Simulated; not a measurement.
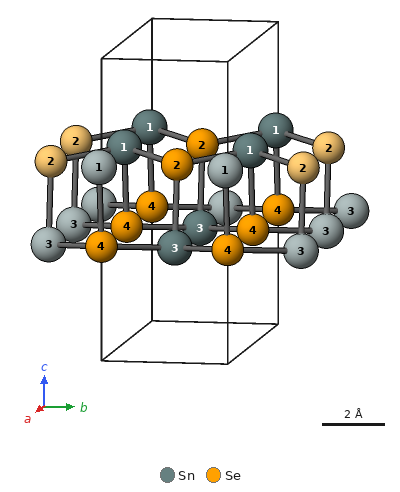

The structure as given in the input (ball-and-stick view of the 2 × 1 repeat of the cell, with the vacuum cut short, seen slightly off an axis; neighbours outside the cell are drawn fainter; atoms are numbered from 1 in the order of the input). Near neighbours in the crystal (not all of them lie inside the picture): Sn has 3 Se at 2.70 to 2.80 Å; Se has 3 Sn at 2.70 to 2.80 Å.

## SnSe: single-point calculation

System: SnSe (slab, 4 atoms in the cell).
Method: DFT, PBE0, plane waves, PAW.

The run did not end well. The geometry comes from this level: r2SCAN. Figures and captions count atoms from 1; the log counts them from 0 in places.

## The input
```yaml
crystal:
  lattice:
    - [4.6057058896, 0.0, 0.0]
    - [0.0, 4.1611566033, 0.0]
    - [0.0, 0.0, 28.9676653036]
  atoms:
    - { symbol: Sn, position: [0.0982839307, 0.0, 0.3782730746] }
    - { symbol: Se, position: [0.5017160693, 0.5, 0.3695634191] }
    - { symbol: Sn, position: [0.5982839307, 0.5, 0.277630665] }
    - { symbol: Se, position: [0.0017160693, 0.0, 0.2863403205] }
  periodic: [true, true, false]
kpoints:
  mp_grid: { grid: [4, 4, 1] }
  band_path:
    path:
      - [0.0, 0.0, 0.0]
      - [0.5, 0.0, 0.0]
      - [0.5, 0.5, 0.0]
      - [0.0, 0.5, 0.0]
      - [0.390625, 0.0, 0.0]
      - [0.0, 0.408854, 0.0]
      - [0.4, 0.0, 0.0]
    npoints: 1
hamiltonian:
  xc: pbe0
scf:
  occupations: { method: fixed }
  n_extra_bands: 5
output:
  forces: true
  stress: true
  eigenvalues: true
  write_density: true
  write_potential: true
  elf: true
  volumetric_format: npy
```

Launched with:
```bash
dft run input.yaml --threads 4 --pin off --max-ram 7372MiB --backend cpu --events-out ev --progress --plain --runs-dir out
```

## Output
```
Warning: output.stress: scf.convergence.dr2_threshold = 1e-7 eV (the SCF's general default) is looser than the 4e-10 eV advised for a printed stress (1e-10 eV for each atom of the cell: 4). What an SCF threshold leaves in a stress goes as its square root, and in the free energy as the threshold itself, and one threshold admits the most on a small cell: of the crystals measured, under no hybrid functional and no lock of the moments, on runs that ended without the residual-converged pass, on stresses that held no estimate of that error, the worst erred by over 100 MPa in a component at 1e-7 eV an atom and by under 5 at 1e-10. Set scf.convergence.dr2_threshold to 4e-10 eV or tighter. The threshold is an SCF's pass mark: one that does not reach it within its budget of iterations ends unconverged, or closes short of it on a stop that the run arms, and scf.convergence.dr2_threshold's page says what that costs each kind of run
Warning: output.stress: scf.exx.energy_threshold = 1e-6 eV is looser than the 4e-8 eV advised for a stress under a hybrid functional (1e-8 eV for each atom of the cell: 4). Every SCF of the exchange loop can meet its threshold on dr2 while the loop round them stops early: no threshold on dr2 bounds what that leaves in the stress. Set scf.exx.energy_threshold to 4e-8 eV or tighter. The threshold is the loop's pass mark: a loop that does not reach it within its budget of cycles ends unconverged, and scf.exx.energy_threshold's page has the law
scf.n_extra_bands = 5 over 30 filled bands (N_el = 60.0): the run solves 35 bands
Engine: dft, aarch64-unknown-linux-gnu
Pseudopotentials: kind: paw
Pseudopotential: Sn, paw, valence charge 14, recommended cutoff 420 eV (normal), Sn.paw
Pseudopotential: Se, paw, valence charge 16, recommended cutoff 420 eV (normal), Se.paw
Functional definition: PBE0
  parameter a = 0.25
  parameter kappa = 0.804
  parameter beta = 0.06672455060314922
  exchange = (1 - a)*pbe_x(kappa = kappa, mu = beta*pi^2/3) + a*exact_x
  correlation = pbe_c(beta = beta)
davidson cushion auto → on  (no smearing: the cushion is to keep the highest requested band from converging to the state above it; pin scf.eigensolver.cushion to override)
Crystal: 4 atoms, lattice volume = 555.167 Å³
Basis set: ecut = 420 eV, 10795 PW (Γ), exchange–correlation on 64×60×400 points (8 copies of the dense FFT grid, shifted against one another)
Bands: 35, of which v1, the nominal top of the filled ones, is band 30 counted from 1 (29 counted from 0)
Symmetry: 4 space group operations
Space group: Pmn21 (ITA 31), of the structure as read, at distance tolerance 8.2e-5 Å
k-points: 9 of 16 (time reversal used)
Non-local potential: Sn, projectors of the file, l = 0: 2, l = 1: 2, l = 2: 2, l = 3: 2
Non-local potential: Se, projectors of the file, l = 0: 2, l = 1: 2, l = 2: 3, l = 3: 1
PAW form: soft (Blöchl's): semilocal exchange-correlation on the pseudo side does not see the compensation charge
PAW frozen core: Sn, regenerated for the run's functional, and the local potential with it (the file was generated under x = pbe(κ = 0.804, μ = 0.2195149727645171), c = pbe(β = 0.06672455060314922))
PAW frozen core: Se, regenerated for the run's functional, and the local potential with it (the file was generated under x = pbe(κ = 0.804, μ = 0.2195149727645171), c = pbe(β = 0.06672455060314922))
PAW one-centre angular grid: Sn, 590 points (default); XC on 64 Gauss nodes
PAW one-centre angular grid: Se, 590 points (default); XC on 64 Gauss nodes
Initial density: superposition of atomic densities (neutral atoms: chi_scale 0, normalization atom), corrected by the library's trained network
Initial wavefunctions: pseudopotential atomic-orbital guess
Functional: x = pbe(κ = 0.804, μ = 0.2195149727645171), c = pbe(β = 0.06672455060314922), warm-up for x = 0.75 pbe(κ = 0.804, μ = 0.2195149727645171) + 0.25 exact, c = pbe(β = 0.06672455060314922)
SCF iter   1: F=—  HF=-22988.148285 eV  |F-HF|=—  |Δ(HF+E_count)|=         —  Δρ=9.57e-4  dr2=9.00e-3  ethr=1.77e-3  ⟨swp⟩=8.7  Hψ=1338  notcnv=0
preconditioner: auto → none  [insulator: Δε(μ)=1.626 eV  Ē_g=8.115 eV  n_scr=60 (ndim 8)  ℏωp=7.0 eV  f_vac=0.759]
SCF iter   2: F=—  HF=-22988.150483 eV  |F-HF|=—  |Δ(HF+E_count)|=   2.20e-3  Δρ=5.02e-4  dr2=3.28e-3  ethr=1.50e-5  ⟨swp⟩=6.3  Hψ=1080  notcnv=0  defer=1
iter 3 solved again at ethr=5.41e-7 eV; its pass at ethr=5.47e-6 eV (dr2=3.24e-4 eV) is discarded
SCF iter   3: F=—  HF=-22988.150107 eV  |F-HF|=—  |Δ(HF+E_count)|=   3.77e-4  Δρ=2.38e-4  dr2=3.22e-4  ethr=5.41e-7  ⟨swp⟩=4.1  Hψ=1776  notcnv=0  defer=1
SCF iter   4: F=-22988.150405 eV  HF=-22988.150341 eV  |F-HF|=6.36e-5  |Δ(HF+E_count)|=   2.34e-4  Δρ=8.67e-5  dr2=4.48e-5  ethr=5.37e-7  ⟨swp⟩=4.8  Hψ=829  notcnv=0  defer=2
SCF 1 stopped early in 4 iterations: F = -22988.150405 eV  dr2 = 4.48e-5
  greatest PAW one-centre occupation: 1.000 electrons in one spin orbital (limit 2), on the Se atom at site 3 (counted from 0), in its partial waves of l = 2
Initial density: handed on by an earlier stage of this run
Initial wavefunctions: those handed on with the density
Functional: x = 0.75 pbe(κ = 0.804, μ = 0.2195149727645171) + 0.25 exact, c = pbe(β = 0.06672455060314922)
Frozen-core exchange: fock
SCF iter   1: F=—  HF=-22997.601478 eV  |F-HF|=—  |Δ(HF+E_count)|=         —  Δρ=2.14e-3  dr2=2.58e-2  ethr=7.47e-7  ⟨swp⟩=12.6  Hψ=1851  notcnv=1
preconditioner: auto → none  [insulator: Δε(μ)=2.900 eV  Ē_g=9.986 eV  n_scr=60 (ndim 8)  ℏωp=7.0 eV  f_vac=0.760]
SCF iter   2: F=—  HF=-22997.587054 eV  |F-HF|=—  |Δ(HF+E_count)|=   1.44e-2  Δρ=1.03e-3  dr2=5.70e-3  ethr=7.47e-7  ⟨swp⟩=5.4  Hψ=1373  notcnv=0  defer=2
SCF iter   3: F=—  HF=-22997.586208 eV  |F-HF|=—  |Δ(HF+E_count)|=   8.45e-4  Δρ=3.55e-4  dr2=3.78e-3  ethr=7.47e-7  ⟨swp⟩=4.6  Hψ=1012  notcnv=0  defer=1
SCF iter   4: F=—  HF=-22997.606539 eV  |F-HF|=—  |Δ(HF+E_count)|=   2.03e-2  Δρ=4.33e-4  dr2=1.27e-3  ethr=7.47e-7  ⟨swp⟩=5.9  Hψ=1373  notcnv=0  defer=4
SCF iter   5: F=—  HF=-22997.606162 eV  |F-HF|=—  |Δ(HF+E_count)|=   3.77e-4  Δρ=6.90e-5  dr2=2.01e-4  ethr=7.47e-7  ⟨swp⟩=4.4  Hψ=958  notcnv=0
SCF iter   6: F=—  HF=-22997.606873 eV  |F-HF|=—  |Δ(HF+E_count)|=   7.11e-4  Δρ=9.78e-5  dr2=8.25e-5  ethr=9.33e-8  ⟨swp⟩=5.7  Hψ=1089  notcnv=0
SCF iter   7: F=—  HF=-22997.606853 eV  |F-HF|=—  |Δ(HF+E_count)|=   2.00e-5  Δρ=1.64e-5  dr2=1.23e-5  ethr=9.33e-8  ⟨swp⟩=3.7  Hψ=845  notcnv=0
SCF iter   8: F=-22997.606897 eV  HF=-22997.606899 eV  |F-HF|=2.33e-6  |Δ(HF+E_count)|=   4.62e-5  Δρ=2.07e-5  dr2=4.70e-6  ethr=2.14e-9  ⟨swp⟩=6.3  Hψ=1194  notcnv=0  defer=5
SCF 2 stopped early in 8 iterations: F = -22997.606897 eV  dr2 = 4.70e-6
  Residual-converged pass: ⟨swp⟩=4.0  Hψ=944  notcnv=0  max |occ|·‖R‖ = 6.5e-6 eV (tolerance 6.7e-6 eV)  dr2=4.69e-6  dr2_onsite=8.24e-8  max |Δocc| = 0.0e0
  greatest PAW one-centre occupation: 1.000 electrons in one spin orbital (limit 2), on the Se atom at site 1 (counted from 0), in its partial waves of l = 2
hybrid outer 1: dexx = +2.517e-2 eV, tail = 2.00e-4 eV
Frozen-core exchange: fock
SCF iter   1: F=—  HF=-22997.606804 eV  |F-HF|=—  |Δ(HF+E_count)|=         —  Δρ=2.08e-5  dr2=2.98e-6  ethr=1.67e-6  ⟨swp⟩=3.6  Hψ=726  notcnv=0
preconditioner: auto → none  [insulator: Δε(μ)=2.906 eV  Ē_g=9.976 eV  n_scr=60 (ndim 8)  ℏωp=7.0 eV  f_vac=0.761]
SCF iter   2: F=—  HF=-22997.606810 eV  |F-HF|=—  |Δ(HF+E_count)|=   6.01e-6  Δρ=1.30e-5  dr2=1.85e-6  ethr=3.71e-9  ⟨swp⟩=7.1  Hψ=1386  notcnv=0  defer=2
SCF iter   3: F=—  HF=-22997.606809 eV  |F-HF|=—  |Δ(HF+E_count)|=   3.22e-7  Δρ=7.41e-6  dr2=9.31e-7  ethr=1.82e-9  ⟨swp⟩=4.1  Hψ=826  notcnv=0
SCF iter   4: F=—  HF=-22997.606813 eV  |F-HF|=—  |Δ(HF+E_count)|=   3.21e-6  Δρ=4.70e-6  dr2=2.21e-7  ethr=1.68e-10  ⟨swp⟩=6.4  Hψ=1397  notcnv=0  defer=7
SCF iter   5: F=—  HF=-22997.606813 eV  |F-HF|=—  |Δ(HF+E_count)|=   7.37e-8  Δρ=1.29e-6  dr2=2.67e-8  ethr=1.68e-10  ⟨swp⟩=4.2  Hψ=944  notcnv=0
SCF iter   6: F=—  HF=-22997.606813 eV  |F-HF|=—  |Δ(HF+E_count)|=   9.99e-8  Δρ=9.00e-7  dr2=1.06e-8  ethr=1.63e-11  ⟨swp⟩=6.0  Hψ=1108  notcnv=0  defer=2
SCF iter   7: F=—  HF=-22997.606813 eV  |F-HF|=—  |Δ(HF+E_count)|=   3.22e-9  Δρ=1.27e-7  dr2=1.89e-9  ethr=1.49e-11  ⟨swp⟩=4.1  Hψ=837  notcnv=0
SCF iter   8: F=-22997.606813 eV  HF=-22997.606813 eV  |F-HF|=9.97e-10  |Δ(HF+E_count)|=   8.39e-9  Δρ=3.24e-7  dr2=1.45e-9  ethr=1.59e-12 (applied; sched 1.00e-12)  ⟨swp⟩=7.3  Hψ=1084  notcnv=0
SCF 3 converged in 8 iterations: F = -22997.606813 eV  dr2 = 1.45e-9
  Residual-converged pass: ⟨swp⟩=2.8  Hψ=811  notcnv=0  max |occ|·‖R‖ = 6.3e-7 eV (tolerance 6.3e-7 eV)  dr2=1.45e-9  dr2_onsite=3.14e-11  max |Δocc| = 0.0e0
hybrid outer 2: dexx = +3.493e-6 eV, tail = 1.16e-7 eV, Δε = 4.46e-3 eV (about 1.97e-4 eV left of the loop's levels), ΔF = 2.11e-2 eV/Å (tail 4.17e-3)
Frozen-core exchange: fock
SCF iter   1: F=—  HF=-22997.606812 eV  |F-HF|=—  |Δ(HF+E_count)|=         —  Δρ=6.85e-7  dr2=3.15e-9  ethr=9.67e-10  ⟨swp⟩=5.3  Hψ=796  notcnv=0
preconditioner: auto → none  [insulator: Δε(μ)=2.906 eV  Ē_g=9.977 eV  n_scr=60 (ndim 8)  ℏωp=7.0 eV  f_vac=0.761]
SCF iter   2: F=-22997.606812 eV  HF=-22997.606812 eV  |F-HF|=2.11e-10  |Δ(HF+E_count)|=   6.22e-9  Δρ=3.45e-7  dr2=5.72e-10  ethr=3.11e-12  ⟨swp⟩=5.7  Hψ=1369  notcnv=0  defer=12
SCF 4 converged in 2 iterations: F = -22997.606812 eV  dr2 = 5.72e-10
  Residual-converged pass: ⟨swp⟩=3.6  Hψ=720  notcnv=0  max |occ|·‖R‖ = 6.4e-7 eV (tolerance 7.0e-7 eV)  dr2=5.71e-10  dr2_onsite=5.01e-11  max |Δocc| = 0.0e0
```

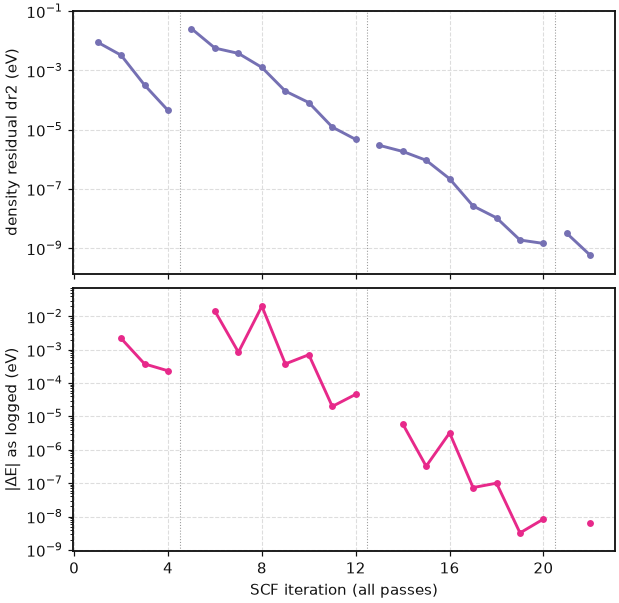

Convergence of the self-consistent field: density residual dr2 and size of the energy change against the SCF iteration. The run starts with a semilocal functional; after that each stretch between dotted lines is one SCF of the hybrid functional between two exact rebuilds of the exchange operator by the outer loop. Early passes are stopped at a loose threshold. The passes take 4, 8, 8 and 2 iterations.

```
hybrid outer 3: dexx = +4.634e-9 eV, tail = 1.37e-9 eV, Δε = 4.06e-5 eV (about 6.21e-6 eV left of the loop's levels), ΔF = 4.06e-4 eV/Å (tail 2.29e-4)
the search or the solves at the SCF's close seem to have found levels that the self-consistency loop had missed (the run counts 1). By its estimate they hold under 1e-12 electrons; where the run keeps them, the occupations were computed again with them
NSCF: frozen V_eff on 7 k-points
```

## Outcome

- outcome: stopped at the time limit
- hardware: 4 threads of Arm Neoverse V1, 24 GiB of memory available, shared host
- wall time: 9.6 min (CPU time 37 min)
- peak memory: 5.1 GiB

## Diagnosis

The run was cut off by its time limit, so the output is incomplete. Warnings of the run: the exchange loop's threshold is looser than advised for the stress; the SCF threshold is looser than advised for the printed stress.
